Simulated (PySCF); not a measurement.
# Run report: CoCl$_{2}$, geometry relaxation

The run: geometry relaxation of CoCl$_{2}$, multiplicity 4, SMILES [Cl][Co][Cl]. Method and program: BP86-D3(BJ)/ma-def2-SVP geometry optimisation, gas phase (PySCF 2.14.0).

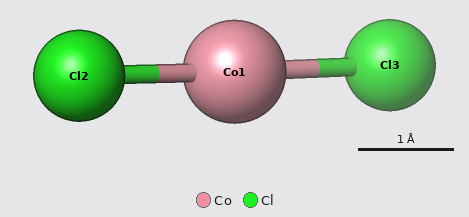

Fig. 1: The input geometry (ball-and-stick view, seen at a tilt; atoms are numbered from 1 in the order of the input). Sticks mark near contacts. Bond lengths as drawn: Cl–Co 1.95 Å.

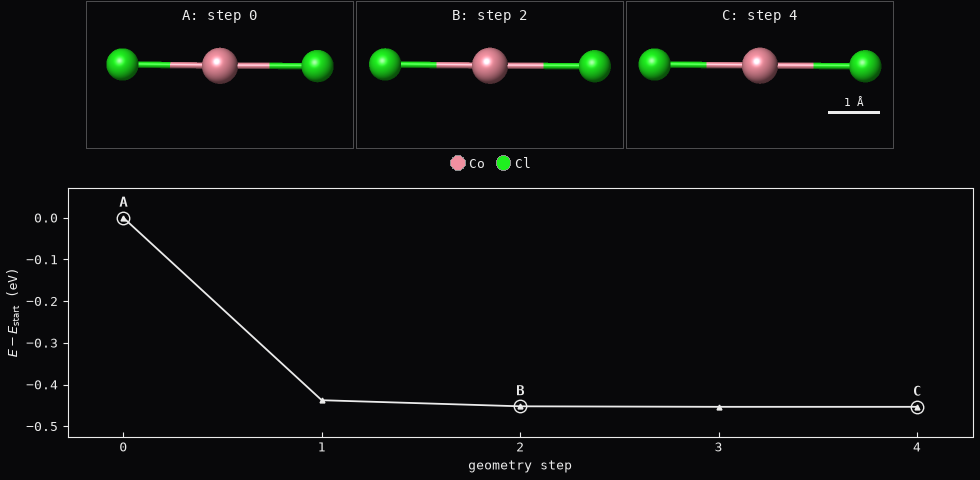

Fig. 2: Frames of the relaxation (ball-and-stick view, seen at a tilt) above the curves, on which the letters mark them (steps are counted from 0).

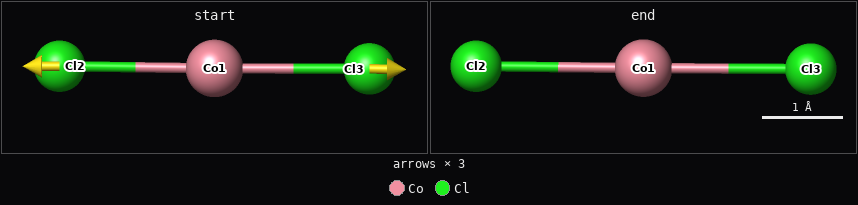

Fig. 3: Before (left) and after (right) the relaxation, at one scale (ball-and-stick view, seen at a tilt). The yellow arrows give the displacements, magnified 3 times. The largest moves after the best rigid fit, 0.16 Å, are those of Cl2 and Cl3. Co stays in place. Among the contacts that change: Co1–Cl2 1.947 → 2.102 Å. Over 4 geometry steps the energy falls by 0.453 eV. The largest force component goes from 3.3 to 0.0033 eV/Å. (Atoms are counted from 1 in the order of the input.)

The input and output of the run follow.

**Input file**
```
{"job": {"xc": "BP86", "basis": "ma-def2-SVP", "d3": "d3bj", "grid": 1, "kind": "geom"}, "charge": 0, "multiplicity": 4}
Co     0.015669    -0.005612    -0.008276
Cl    -0.025528    -0.010352     1.938392
Cl     0.032811     0.010889    -1.955233
```

The first line tells a small driver script what to run in PySCF; the rest is the geometry in Å.

Command:
```bash
OMP_NUM_THREADS=1 python <driver script> task.json out
```

**The program's output**
```
step   0  E = -2303.09567688  max force = 0.064700
step   1  E = -2303.11175536  max force = 0.010144
step   2  E = -2303.11229205  max force = 0.002933
step   3  E = -2303.11233843  max force = 0.000205
step   4  E = -2303.11233816  max force = 0.000065
optimisation converged
```

**Trajectory as extended XYZ (Å, eV, eV/Å), 5 frames, from step=0 to step=4**
```
3
Properties=species:S:1:pos:R:3:forces:R:3 step=0 energy=-62670.42550
Co    0.0157   -0.0056   -0.0083    0.0316  -0.0151   0.0005
Cl   -0.0255   -0.0103    1.9384   -0.0677  -0.0115   3.3265
Cl    0.0328    0.0109   -1.9552    0.0360   0.0266  -3.3270
3
Properties=species:S:1:pos:R:3:forces:R:3 step=1 energy=-62670.86302
Co    0.0156   -0.0056   -0.0083   -0.0008   0.0007   0.0000
Cl   -0.0278   -0.0112    2.0608   -0.0084  -0.0037   0.5216
Cl    0.0351    0.0117   -2.0777    0.0092   0.0030  -0.5216
3
Properties=species:S:1:pos:R:3:forces:R:3 step=2 energy=-62670.87763
Co    0.0144   -0.0049   -0.0083   -0.0038   0.0021  -0.0001
Cl   -0.0280   -0.0120    2.0836   -0.0013  -0.0024   0.1508
Cl    0.0366    0.0118   -2.1004    0.0052   0.0003  -0.1508
3
Properties=species:S:1:pos:R:3:forces:R:3 step=3 energy=-62670.87889
Co    0.0129   -0.0042   -0.0083   -0.0039   0.0020   0.0002
Cl   -0.0283   -0.0129    2.0929    0.0009  -0.0016   0.0103
Cl    0.0383    0.0119   -2.1097    0.0030  -0.0005  -0.0106
3
Properties=species:S:1:pos:R:3:forces:R:3 step=4 energy=-62670.87888
Co    0.0121   -0.0037   -0.0083   -0.0033   0.0017  -0.0003
Cl   -0.0285   -0.0135    2.0936    0.0008  -0.0013  -0.0002
Cl    0.0394    0.0121   -2.1104    0.0026  -0.0003   0.0005
```

**Summary**

| quantity | value |
| --- | --- |
| outcome | converged |
| total energy | −2303.112338 hartree |
| ⟨S²⟩ | 3.755 |
| dipole moment | 0.02 D |
| point group | Dinfh |
| hardware | 1 CPU thread, shared host |
| wall time | 70 s |
| peak memory | 0.32 GiB |

Hardware: one thread of Arm Neoverse N1. The machine was shared with other jobs.
